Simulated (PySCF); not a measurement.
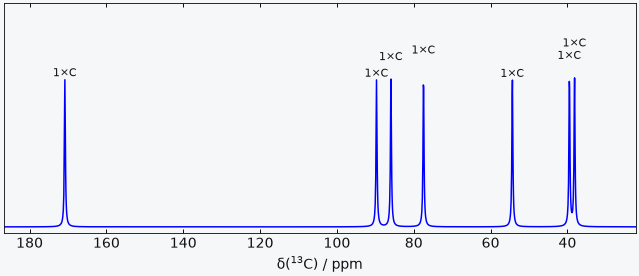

GIAO shifts, PBE0/pcSseg-1 (IEF-PCM tetrahydrofuran) with PySCF 2.14.0, at a PBE0-D3(BJ)/def2-SVP geometry (no frequency check), against TMS for ¹³C computed at the same level. fully decoupled, line heights follow the number of nuclei, widths are arbitrary (no quadrupolar broadening); values of one conformer, averaged over methyl-type rotors and exact or near symmetry; other conformers aren't averaged in.

Which molecule was computed?
A. C₇H₈FN, SMILES C#C[C@@H]1C[C@H](F)CC=N1
B. C₇H₈FN, SMILES C/C=C(C#N)/C=C(/C)F
C. C₇H₆O₂ (phenyl formate), SMILES O=COc1ccccc1
D. C₆H₁₀N₂O, SMILES CNc1c(C)noc1C

Answer. A. Its ¹³C signals: 170.8 (1 C), 89.7 (1 C), 85.9 (1 C), 77.5 (1 C), 54.3 (1 C), 39.5 (1 C), 38.1 (1 C) ppm.

Cost: 4 timed runs behind this (PBE0/pcSseg-1 NMR shielding; inputs of 15 to 19 atoms) needed 34 to 65 s of wall time each, on one thread (processor not recorded).
